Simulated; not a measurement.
# SnBi2: a trial structure relaxed, part 2 of 4

Where does SnBi2 go from the start given, CaC2 type (I4/mmm, No. 139)?

DFT PBE, scalar-relativistic, plane waves, PAW.

## Step 3: Coarse relaxation

input.yaml

```yaml
crystal:
  lattice:
    - [-2.4104828696, 2.4104828696, 3.9534397708]
    - [2.4104828696, -2.4104828696, 3.9534397708]
    - [2.4104828696, 2.4104828696, -3.9534397708]
  atoms:
    - { symbol: Sn, position: [0.0, 0.0, 0.0] }
    - { symbol: Bi, position: [0.593, 0.593, 0.0] }
    - { symbol: Bi, position: [0.407, 0.407, 0.0] }
basis:
  ecutwfc: 420
kpoints:
  mp_grid: { grid: [6, 6, 6] }
hamiltonian:
  xc: pbe
scf:
  occupations: { method: gaussian, width: 0.1 }
  lower_state_search: "off"
output:
  forces: true
  stress: true
  eigenvalues: true
relax:
  adjacent_minimum: "off"
  f_tol: 0.04
  max_steps: 70
  cell: { stress_tol: 0.4 }
```

Run with:

```sh
dft run input.yaml --threads 1 --pin off --max-ram 2560MiB --backend cpu --events-out ev --progress --plain --runs-dir out
```

The program printed:

```text
Warning: RAYON_NUM_THREADS=1 ignored (pool sized by the plan → 1); use --threads N
Engine: dft, aarch64-unknown-linux-gnu
Pseudopotentials: kind: paw
Pseudopotential: Sn, paw, valence charge 14, recommended cutoff 420 eV (normal), Sn.paw
Pseudopotential: Bi, paw, valence charge 15, recommended cutoff 420 eV (normal), Bi.paw
Functional definition: PBE
  parameter kappa = 0.804
  parameter beta = 0.06672455060314922
  exchange = pbe_x(kappa = kappa, mu = beta*pi^2/3)
  correlation = pbe_c(beta = beta)
Crystal: 3 atoms, lattice volume = 91.885 Å³
Basis set: ecut = 420 eV, 1809 PW (Γ), exchange–correlation on 72×72×72 points (8 copies of the dense FFT grid, shifted against one another)
Bands: 27, of which v1, the nominal top of the filled ones, is band 22 counted from 1 (21 counted from 0)
Symmetry: 16 space group operations
Space group: I4/mmm (ITA 139), of the structure as read, at distance tolerance 4.5e-5 Å
k-points: 30 of 216
Non-local potential: Sn, projectors of the file, l = 0: 2, l = 1: 2, l = 2: 2, l = 3: 2
Non-local potential: Bi, projectors of the file, l = 0: 2, l = 1: 2, l = 2: 2, l = 3: 2
PAW form: soft (Blöchl's): semilocal exchange-correlation on the pseudo side does not see the compensation charge
PAW one-centre angular grid: Sn, 590 points (default); XC on 64 Gauss nodes
PAW one-centre angular grid: Bi, 590 points (default); XC on 64 Gauss nodes
Initial density: superposition of atomic densities (neutral atoms: chi_scale 0, normalization atom), corrected by the library's trained network
Initial wavefunctions: pseudopotential atomic-orbital guess
Functional: x = pbe(κ = 0.804, μ = 0.2195149727645171), c = pbe(β = 0.06672455060314922)
SCF iter   1: F=—  HF=-30752.342223 eV  |F-HF|=—  |Δ(HF+E_count)|=         —  Δρ=5.24e-2  dr2=4.50e0  ethr=1.77e-3  ⟨swp⟩=9.5  Hψ=5552  notcnv=0
preconditioner: auto → Kerker (q_TF=auto, 2.413 Å⁻¹)  [metal: Δε(μ)=0.033 eV  Ē_g=7.469 eV  σ=0.100 eV  W_gap=0.18  n_scr=14 (ndim 8)  ℏωp=13.4 eV  f_vac=0.000  D(μ)=3.15/eV (n_scr^D=22)]
SCF iter   2: F=—  HF=-30751.501958 eV  |F-HF|=—  |Δ(HF+E_count)|=   8.40e-1  Δρ=2.92e-2  dr2=1.47e0  ethr=1.77e-3  ⟨swp⟩=3.1  Hψ=1940  notcnv=0  defer=16
SCF iter   3: F=—  HF=-30751.139428 eV  |F-HF|=—  |Δ(HF+E_count)|=   3.63e-1  Δρ=6.19e-3  dr2=7.85e-2  ethr=1.77e-3  ⟨swp⟩=3.2  Hψ=1632  notcnv=0  defer=16
SCF iter   4: F=—  HF=-30751.119962 eV  |F-HF|=—  |Δ(HF+E_count)|=   1.95e-2  Δρ=1.87e-3  dr2=5.58e-3  ethr=1.78e-4  ⟨swp⟩=2.3  Hψ=1438  notcnv=0  defer=19
SCF iter   5: F=—  HF=-30751.121046 eV  |F-HF|=—  |Δ(HF+E_count)|=   1.08e-3  Δρ=5.83e-4  dr2=4.76e-4  ethr=1.27e-5  ⟨swp⟩=2.0  Hψ=1350  notcnv=0  defer=19
SCF iter   6: F=—  HF=-30751.121160 eV  |F-HF|=—  |Δ(HF+E_count)|=   1.13e-4  Δρ=2.25e-4  dr2=6.30e-5  ethr=1.08e-6  ⟨swp⟩=2.0  Hψ=1267  notcnv=0  defer=19
SCF iter   7: F=—  HF=-30751.121149 eV  |F-HF|=—  |Δ(HF+E_count)|=   1.11e-5  Δρ=7.51e-5  dr2=4.63e-6  ethr=1.43e-7  ⟨swp⟩=2.1  Hψ=1167  notcnv=0  defer=19
SCF iter   8: F=—  HF=-30751.121149 eV  |F-HF|=—  |Δ(HF+E_count)|=   3.83e-7  Δρ=2.27e-5  dr2=4.68e-7  ethr=1.05e-8  ⟨swp⟩=2.1  Hψ=1493  notcnv=0  defer=19
SCF iter   9: F=-30751.121149 eV  HF=-30751.121149 eV  |F-HF|=3.64e-12  |Δ(HF+E_count)|=   1.06e-7  Δρ=5.11e-6  dr2=3.31e-8  ethr=2.27e-10  ⟨swp⟩=13.0  Hψ=5233  notcnv=0
SCF 1 converged in 9 iterations: F = -30751.121149 eV  dr2 = 3.31e-8
relax step   1: F+E_penalty+E_count = -30751.12114911 eV  Δ(F+E_penalty+E_count) = +0.000e0 eV  max|allowed force component| = 2.270e2 eV/Å  Δτ_max = 0.0000 Å  P = +198.762 GPa  Ω = 91.885 Å³  (9 SCF iters, dr2 threshold 1.00e-7 eV, accepted)
Crystal: 3 atoms, lattice volume = 93.221 Å³
Initial density: handed on by an earlier stage of this run
Initial wavefunctions: those handed on with the density
iter 1 solved again at ethr=9.64e-4 eV; its pass at ethr=3.10e-3 eV (dr2=4.24e-1 eV) is discarded
SCF iter   1: F=—  HF=-30801.358016 eV  |F-HF|=—  |Δ(HF+E_count)|=         —  Δρ=2.68e-2  dr2=4.23e-1  ethr=9.64e-4  ⟨swp⟩=1.2  Hψ=5941  notcnv=0
preconditioner: auto → Kerker (q_TF=auto, 2.407 Å⁻¹)  [metal: Δε(μ)=0.038 eV  Ē_g=7.100 eV  σ=0.100 eV  W_gap=0.21  n_scr=14 (ndim 8)  ℏωp=13.3 eV  f_vac=0.000  D(μ)=3.35/eV (n_scr^D=22)]
SCF iter   2: F=—  HF=-30801.288034 eV  |F-HF|=—  |Δ(HF+E_count)|=   7.00e-2  Δρ=1.48e-2  dr2=1.31e-1  ethr=9.61e-4  ⟨swp⟩=2.4  Hψ=1362  notcnv=0
SCF iter   3: F=—  HF=-30801.278280 eV  |F-HF|=—  |Δ(HF+E_count)|=   9.75e-3  Δρ=1.99e-3  dr2=3.69e-3  ethr=2.99e-4  ⟨swp⟩=2.1  Hψ=1623  notcnv=0
SCF iter   4: F=—  HF=-30801.277249 eV  |F-HF|=—  |Δ(HF+E_count)|=   1.03e-3  Δρ=3.13e-4  dr2=1.83e-4  ethr=8.39e-6  ⟨swp⟩=2.0  Hψ=934  notcnv=0
SCF iter   5: F=—  HF=-30801.277233 eV  |F-HF|=—  |Δ(HF+E_count)|=   1.56e-5  Δρ=1.22e-4  dr2=3.15e-5  ethr=4.16e-7  ⟨swp⟩=2.1  Hψ=1181  notcnv=0
SCF iter   6: F=—  HF=-30801.277230 eV  |F-HF|=—  |Δ(HF+E_count)|=   3.62e-6  Δρ=5.07e-5  dr2=4.49e-6  ethr=7.15e-8  ⟨swp⟩=2.1  Hψ=1480  notcnv=0
SCF iter   7: F=—  HF=-30801.277230 eV  |F-HF|=—  |Δ(HF+E_count)|=   1.52e-7  Δρ=1.77e-5  dr2=5.51e-7  ethr=1.02e-8  ⟨swp⟩=2.0  Hψ=1176  notcnv=0
SCF iter   8: F=-30801.277230 eV  HF=-30801.277230 eV  |F-HF|=2.67e-9  |Δ(HF+E_count)|=   1.47e-7  Δρ=6.05e-6  dr2=3.59e-8  ethr=6.82e-10  ⟨swp⟩=8.1  Hψ=4137  notcnv=0
SCF 2 converged in 8 iterations: F = -30801.277230 eV  dr2 = 3.59e-8
relax step   2: F+E_penalty+E_count = -30801.27722988 eV  Δ(F+E_penalty+E_count) = -5.016e1 eV  max|allowed force component| = 5.357e1 eV/Å  Δτ_max = 0.1949 Å  P = +63.105 GPa  Ω = 93.221 Å³  energy of the carried Pulay correction = -7.175e-3 eV  (8 SCF iters, dr2 threshold 3.00e-7 eV, accepted)
Crystal: 3 atoms, lattice volume = 98.388 Å³
Basis set: ecut = 420 eV, 1955 PW (Γ), exchange–correlation on 72×72×72 points (8 copies of the dense FFT grid, shifted against one another)
iter 1 solved again at ethr=1.41e-4 eV; its pass at ethr=3.10e-3 eV (dr2=6.20e-2 eV) is discarded
SCF iter   1: F=—  HF=-30808.004328 eV  |F-HF|=—  |Δ(HF+E_count)|=         —  Δρ=6.63e-3  dr2=6.18e-2  ethr=1.41e-4  ⟨swp⟩=1.2  Hψ=5376  notcnv=0
preconditioner: auto → Kerker (q_TF=auto, 2.386 Å⁻¹)  [metal: Δε(μ)=0.057 eV  Ē_g=6.850 eV  σ=0.100 eV  W_gap=0.30  n_scr=22 (ndim 8)  ℏωp=13.0 eV  f_vac=0.000  D(μ)=3.58/eV (n_scr^D=22)]
SCF iter   2: F=—  HF=-30807.985359 eV  |F-HF|=—  |Δ(HF+E_count)|=   1.90e-2  Δρ=3.34e-3  dr2=1.65e-2  ethr=1.40e-4  ⟨swp⟩=2.5  Hψ=1476  notcnv=0
SCF iter   3: F=—  HF=-30807.978738 eV  |F-HF|=—  |Δ(HF+E_count)|=   6.62e-3  Δρ=5.67e-4  dr2=6.02e-4  ethr=3.76e-5  ⟨swp⟩=2.0  Hψ=1463  notcnv=0
SCF iter   4: F=—  HF=-30807.978598 eV  |F-HF|=—  |Δ(HF+E_count)|=   1.40e-4  Δρ=1.42e-4  dr2=5.01e-5  ethr=1.37e-6  ⟨swp⟩=2.0  Hψ=995  notcnv=0
SCF iter   5: F=—  HF=-30807.978591 eV  |F-HF|=—  |Δ(HF+E_count)|=   7.30e-6  Δρ=5.47e-5  dr2=6.33e-6  ethr=1.14e-7  ⟨swp⟩=2.0  Hψ=1172  notcnv=0
SCF iter   6: F=—  HF=-30807.978591 eV  |F-HF|=—  |Δ(HF+E_count)|=   2.10e-7  Δρ=2.08e-5  dr2=5.99e-7  ethr=1.44e-8  ⟨swp⟩=2.0  Hψ=1174  notcnv=0
SCF iter   7: F=-30807.978591 eV  HF=-30807.978591 eV  |F-HF|=5.61e-9  |Δ(HF+E_count)|=   1.22e-7  Δρ=6.21e-6  dr2=4.99e-8  ethr=6.82e-10  ⟨swp⟩=7.2  Hψ=4056  notcnv=0
SCF 3 converged in 7 iterations: F = -30807.978591 eV  dr2 = 4.99e-8
relax step   3: F+E_penalty+E_count = -30807.97859070 eV  Δ(F+E_penalty+E_count) = -6.701e0 eV  max|allowed force component| = 3.095e1 eV/Å  Δτ_max = 0.0318 Å  P = +36.752 GPa  Ω = 98.388 Å³  energy of the carried Pulay correction = -3.398e-2 eV  (7 SCF iters, dr2 threshold 3.00e-7 eV, accepted)
[... from here on, the SCF cycles and remarks between the steps are left out ...]
relax step   4: F+E_penalty+E_count = -30813.03510309 eV  Δ(F+E_penalty+E_count) = -5.057e0 eV  max|allowed force component| = 1.368e1 eV/Å  Δτ_max = 0.0632 Å  P = +16.408 GPa  Ω = 103.169 Å³  energy of the carried Pulay correction = -5.752e-2 eV  (7 SCF iters, dr2 threshold 3.00e-7 eV, accepted)
relax step   5: F+E_penalty+E_count = -30815.15813124 eV  Δ(F+E_penalty+E_count) = -2.123e0 eV  max|allowed force component| = 6.213e0 eV/Å  Δτ_max = 0.0514 Å  P = +6.413 GPa  Ω = 106.067 Å³  energy of the carried Pulay correction = -7.125e-2 eV  (7 SCF iters, dr2 threshold 3.00e-7 eV, accepted)
relax step   6: F+E_penalty+E_count = -30816.08686543 eV  Δ(F+E_penalty+E_count) = -9.287e-1 eV  max|allowed force component| = 2.634e0 eV/Å  Δτ_max = 0.0485 Å  P = +1.117 GPa  Ω = 106.614 Å³  energy of the carried Pulay correction = -7.379e-2 eV  (6 SCF iters, dr2 threshold 3.00e-7 eV, accepted)
relax step   7: F+E_penalty+E_count = -30816.48536412 eV  Δ(F+E_penalty+E_count) = -3.985e-1 eV  max|allowed force component| = 1.143e0 eV/Å  Δτ_max = 0.0440 Å  P = -1.368 GPa  Ω = 104.393 Å³  energy of the carried Pulay correction = -6.337e-2 eV  (6 SCF iters, dr2 threshold 3.00e-7 eV, accepted)
relax step   8: F+E_penalty+E_count = -30816.80972117 eV  Δ(F+E_penalty+E_count) = -3.244e-1 eV  max|allowed force component| = 4.665e-1 eV/Å  Δτ_max = 0.0749 Å  P = +1.320 GPa  Ω = 93.421 Å³  energy of the carried Pulay correction = -8.243e-3 eV  (6 SCF iters, dr2 threshold 3.00e-7 eV, accepted)
relax step   9: F+E_penalty+E_count = -30816.85173913 eV  Δ(F+E_penalty+E_count) = -4.202e-2 eV  max|allowed force component| = 2.345e-1 eV/Å  Δτ_max = 0.0198 Å  P = +1.693 GPa  Ω = 91.296 Å³  energy of the carried Pulay correction = +3.195e-3 eV  (5 SCF iters, dr2 threshold 3.00e-7 eV, accepted)
relax step  10: F+E_penalty+E_count = -30816.85787875 eV  Δ(F+E_penalty+E_count) = -6.140e-3 eV  max|allowed force component| = 1.071e-1 eV/Å  Δτ_max = 0.0177 Å  P = -0.327 GPa  Ω = 93.715 Å³  energy of the carried Pulay correction = -9.805e-3 eV  (5 SCF iters, dr2 threshold 3.00e-7 eV, accepted)
relax step  11: F+E_penalty+E_count = -30816.86372304 eV  Δ(F+E_penalty+E_count) = -5.844e-3 eV  max|allowed force component| = 6.993e-2 eV/Å  Δτ_max = 0.0154 Å  P = -0.096 GPa  Ω = 93.449 Å³  energy of the carried Pulay correction = -8.393e-3 eV  (5 SCF iters, dr2 threshold 3.00e-7 eV, accepted)
relax step  12: F+E_penalty+E_count = -30816.86516698 eV  Δ(F+E_penalty+E_count) = -1.444e-3 eV  max|allowed force component| = 3.128e-2 eV/Å  Δτ_max = 0.0210 Å  P = -0.012 GPa  Ω = 93.391 Å³  energy of the carried Pulay correction = -8.084e-3 eV  (5 SCF iters, dr2 threshold 3.00e-7 eV, accepted)
relax step  13: F+E_penalty+E_count = -30816.94375278 eV  Δ(F+E_penalty+E_count) = -7.859e-2 eV  max|allowed force component| = 3.109e-2 eV/Å  Δτ_max = 0.0000 Å  P = +0.449 GPa  Ω = 93.391 Å³  stress off target by 2.92e0 GPa  SCF on the basis re-selected at this cell (its energy is not comparable with the rows above)  (6 SCF iters)
relax step  14: F+E_penalty+E_count = -30816.99757442 eV  Δ(F+E_penalty+E_count) = -5.382e-2 eV  max|allowed force component| = 2.475e-2 eV/Å  Δτ_max = 0.0109 Å  P = -0.145 GPa  Ω = 93.014 Å³  energy of the carried Pulay correction = +5.596e-5 eV  (5 SCF iters, dr2 threshold 3.00e-7 eV, accepted)
relax step  15: F+E_penalty+E_count = -30817.01183247 eV  Δ(F+E_penalty+E_count) = -1.426e-2 eV  max|allowed force component| = 1.587e-2 eV/Å  Δτ_max = 0.0073 Å  P = +0.454 GPa  Ω = 91.391 Å³  energy of the carried Pulay correction = +3.569e-4 eV  (5 SCF iters, dr2 threshold 3.00e-7 eV, accepted)
relax step  16: F+E_penalty+E_count = -30817.01314502 eV  Δ(F+E_penalty+E_count) = -1.313e-3 eV  max|allowed force component| = 1.954e-2 eV/Å  Δτ_max = 0.0021 Å  P = +0.083 GPa  Ω = 92.141 Å³  energy of the carried Pulay correction = +2.137e-4 eV  (4 SCF iters, dr2 threshold 3.00e-7 eV, accepted)
Basis set: ecut = 420 eV, 1781 PW (Γ), exchange–correlation on 90×90×90 points (8 copies of the dense FFT grid, shifted against one another)
iter 1 solved again at ethr=7.30e-8 eV; its pass at ethr=3.10e-3 eV (dr2=3.21e-5 eV) is discarded
SCF iter   1: F=—  HF=-30817.012035 eV  |F-HF|=—  |Δ(HF+E_count)|=         —  Δρ=4.16e-4  dr2=4.23e-6  ethr=7.30e-8  ⟨swp⟩=4.0  Hψ=6303  notcnv=0
preconditioner: auto → Kerker (q_TF=auto, 2.412 Å⁻¹)  [metal: Δε(μ)=0.049 eV  Ē_g=19.459 eV  σ=0.100 eV  W_gap=0.26  n_scr=24 (ndim 8)  ℏωp=25.7 eV  f_vac=0.000  D(μ)=1.71/eV (n_scr^D=10)]
SCF iter   2: F=—  HF=-30817.012722 eV  |F-HF|=—  |Δ(HF+E_count)|=   6.86e-4  Δρ=2.11e-4  dr2=1.12e-6  ethr=9.61e-9  ⟨swp⟩=2.0  Hψ=907  notcnv=0
SCF iter   3: F=—  HF=-30817.012936 eV  |F-HF|=—  |Δ(HF+E_count)|=   2.14e-4  Δρ=2.44e-6  dr2=7.06e-9  ethr=2.55e-9  ⟨swp⟩=2.0  Hψ=971  notcnv=0
SCF iter   4: F=—  HF=-30817.012936 eV  |F-HF|=—  |Δ(HF+E_count)|=   2.63e-9  Δρ=1.30e-6  dr2=2.54e-9  ethr=4.36e-12  ⟨swp⟩=6.9  Hψ=3768  notcnv=0
SCF iter   5: F=-30817.012936 eV  HF=-30817.012936 eV  |F-HF|=4.73e-11  |Δ(HF+E_count)|=   2.30e-9  Δρ=2.99e-7  dr2=1.25e-10  ethr=4.36e-12  ⟨swp⟩=4.9  Hψ=2608  notcnv=0
SCF 17 converged in 5 iterations: F = -30817.012936 eV  dr2 = 1.25e-10
relax step  17: F+E_penalty+E_count = -30817.01293599 eV  Δ(F+E_penalty+E_count) = +2.090e-4 eV  max|allowed force component| = 1.950e-2 eV/Å  Δτ_max = 0.0000 Å  P = +0.081 GPa  Ω = 92.141 Å³  stress off target by 1.80e-1 GPa  SCF on the basis re-selected at this cell (its energy is not comparable with the rows above)  (5 SCF iters)
basis re-selected at this cell: Δ(F+E_penalty+E_count) = +2.090e-4 eV, ΔP = -0.002 GPa vs the last step (what re-selecting the basis moved, of the pressure what is left beyond the Pulay correction that the steps carried, after the strain that the cell walked since its last selection, with what the two solves' SCF thresholds leave and, on support functions, any second-order correction that the steps lacked; it is no measure of the basis error at this ecutwfc). The dense FFT grid was sized anew with the basis: this SCF ran on 45×45×45 points, the steps before it on 40×40×40, so part of this shift can come from that change (see relax.cell in the input reference). This SCF's stress stands 1.80e-1 GPa from its target on what of the cell is left free (relax.cell.stress_tol is 4.00e-1 GPa) and its largest allowed force component is 1.95e-2 eV/Å (relax.f_tol is 4.00e-2 eV/Å): within both
SCF converged after 5 iterations
Free energy (F): -30817.012936 eV
Harris-Foulkes:  -30817.012936 eV  (|F-HF|=4.73e-11)
Internal energy: -30817.004402 eV  (E = F + TS)
E sigma→0 (E₀):  -30817.008669 eV
Entropy (-TS):   -0.008534 eV (-2.845 meV/atom)
Fermi energy:    10.969401 eV
--- Per-component energies (eV) ---
  E_band       = -263.608392
  E_kinetic    = 789.014342
  E_local      = -3697.072241  (includes V_loc(G=0)·N_el)
  E_nonlocal   = 1086.953972
  E_hartree    = 1432.859956
  E_xc         = -685.512432
  E_vxc        = -384.733533  (∫ρ·V_xc dr)
  E_paw        = -25460.077081  (= ΣΔE_a)
  E_vpaw       = -923.489839  (= ΣTr[D̂ρ^β])
  E_aug_tail   = -0.000867  (compensation charges beyond the density's cutoff)
  E_ewald      = -4283.170051
  E_smearing   = -0.008534  (= −TS)
  E_closure    = -0.000000  (closes the sum)
  Σ components = -30817.012936   (vs F -30817.012936, Δ=0.00e0)
--- Forces (eV/Å), atoms counted from 1 ---
  atom   1  Sn    -0.00000000    -0.00000000    -0.00000000
  atom   2  Bi     0.00000000     0.00000000     0.01950094
  atom   3  Bi    -0.00000000     0.00000000    -0.01950094
  max |Σ_I F_I| component: 3.47e-18 eV/Å
--- Stress (GPa, compression-positive) ---
        0.030817       0.000000       0.000000
        0.000000       0.030817       0.000000
        0.000000       0.000000       0.180283
  P = ⅓ Tr σ = 0.0806 GPa (0.806 kbar)
--- Band table (eV; the first three rows and the last of 30) ---
  k-point 0: bands = ["-11.9527", "-11.9396", "-11.9261", "-11.9261", "-11.9138", "-11.9029", "-11.8696", "-11.8696", "-11.8679", "-11.8257", "-10.5014", "-10.4947", "-10.4930", "-10.4930", "-10.4834", "-1.9107", "1.7107", "4.7095", "8.8629", "9.0217", "9.9964", "9.9964", "10.6804", "10.6804", "15.1374", "15.1701", "16.1902"]
  k-point 1: bands = ["-11.9641", "-11.9381", "-11.9299", "-11.9186", "-11.9139", "-11.8895", "-11.8804", "-11.8704", "-11.8565", "-11.8245", "-10.4985", "-10.4940", "-10.4931", "-10.4889", "-10.4860", "-1.4956", "1.5634", "4.7705", "7.6764", "7.9228", "9.0221", "9.6301", "12.4675", "12.5786", "13.2214", "16.3446", "16.6775"]
  k-point 2: bands = ["-11.9761", "-11.9408", "-11.9208", "-11.9187", "-11.8886", "-11.8833", "-11.8798", "-11.8774", "-11.8562", "-11.8255", "-10.4963", "-10.4958", "-10.4940", "-10.4925", "-10.4767", "-0.4176", "1.1693", "4.4996", "7.7844", "8.1243", "8.3500", "8.3734", "8.4022", "13.6738", "14.0693", "15.2913", "16.6092"]
  k-point 29: bands = ["-11.9727", "-11.9474", "-11.9464", "-11.9464", "-11.9434", "-11.8641", "-11.8499", "-11.8499", "-11.8458", "-11.8313", "-10.4969", "-10.4946", "-10.4907", "-10.4907", "-10.4833", "-1.1747", "0.0859", "4.6341", "8.8006", "8.8006", "11.4811", "12.4105", "12.4684", "13.8021", "13.8021", "14.0256", "14.6274"]
--- Relaxed structure (15 steps of the walk, 15 accepted, 2 SCFs on fresh bases) ---
  F+E_penalty+E_count = -30817.01293599 eV   max|allowed force component| = 1.950e-2 eV/Å   (the final SCF, on the basis selected at the relaxed cell)
  cell:  # Å, volume = 92.1408 Å³
    - [-2.0866501859591793, 2.0866501859591793, 5.290448125092804]
    - [2.0866501859591793, -2.0866501859591793, 5.290448125092804]
    - [2.0866501859591793, 2.0866501859591793, -5.290448125092804]
  atoms:
    - { symbol: Sn, position: [-1.3712137219003475e-18, -1.3712137219003475e-18, 4.116429549987896e-34] }
    - { symbol: Bi, position: [0.6664785414506674, 0.6664785414506674, 3.847698376096112e-33] }
    - { symbol: Bi, position: [0.3335214585493328, 0.3335214585493328, 1.7313354698978305e-33] }
```

Wall time 89 s (1 thread of Arm Neoverse V2, shared host); peak memory 0.44 GiB.

Step by step:

```
step  energy from step 1 (eV/cell)  largest force component (eV/Å)  pressure (GPa)  volume (Å³)
   1                        0.0000                        227.0228          198.76        91.88
   2                      -50.1561                         53.5665           63.10        93.22
   3                      -56.8574                         30.9513           36.75        98.39
   4                      -61.9140                         13.6845           16.41       103.17
   5                      -64.0370                          6.2134            6.41       106.07
   6                      -64.9657                          2.6335            1.12       106.61
   7                      -65.3642                          1.1430           -1.37       104.39
   8                      -65.6886                          0.4665            1.32        93.42
   9                      -65.7306                          0.2345            1.69        91.30
  10                      -65.7367                          0.1071           -0.33        93.72
  11                      -65.7426                          0.0699           -0.10        93.45
  12                      -65.7440                          0.0313           -0.01        93.39
  13                      -65.8226                          0.0311            0.45        93.39
  14                      -65.8764                          0.0248           -0.15        93.01
  15                      -65.8907                          0.0159            0.45        91.39
  16                      -65.8920                          0.0195            0.08        92.14
  17                      -65.8918                          0.0195            0.08        92.14
```

Step 1 is the start. Steps 13, 17 each repeat the geometry before them on a plane-wave basis chosen anew, so the energy can jump there without any move.

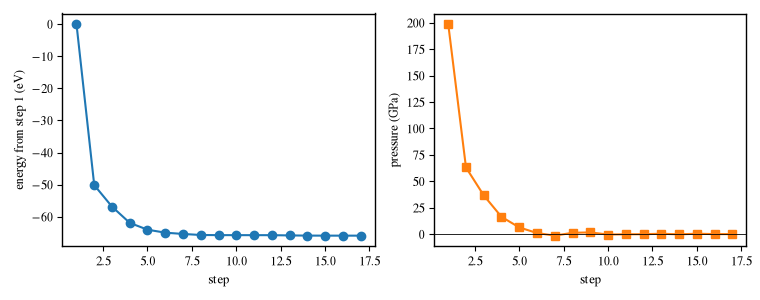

Energy and pressure along the relaxation.

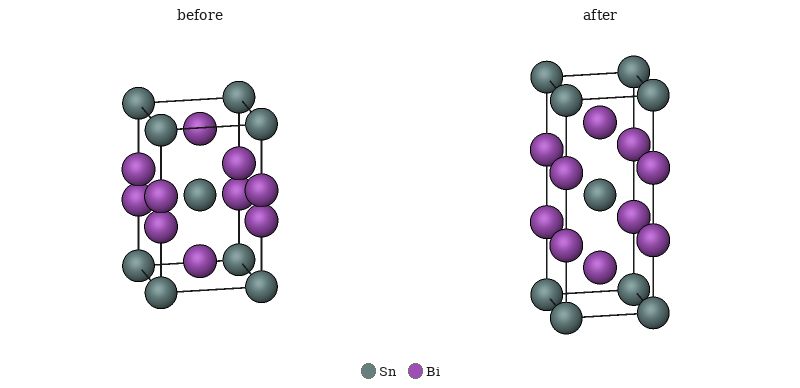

The structure before (left) and after (right) the relaxation, drawn at the same scale.

Lengths and angles in the start's conventional setting:

|  | before | after | change |
| --- | --- | --- | --- |
| a (Å) | 4.821 | 4.173 | -13.4 % |
| b (Å) | 4.821 | 4.173 | -13.4 % |
| c (Å) | 7.907 | 10.581 | +33.8 % |
| volume (Å³/atom) | 30.63 | 30.71 | +0.3 % |
| shortest distance (Å) | 1.471 | 3.437 | +133.7 % |
| space group (0.01 Å) | I4/mmm | I4/mmm | same |

The run keeps the 16 symmetry operations of the start, so it could not have lowered the symmetry.

[end of part 2 of 4]
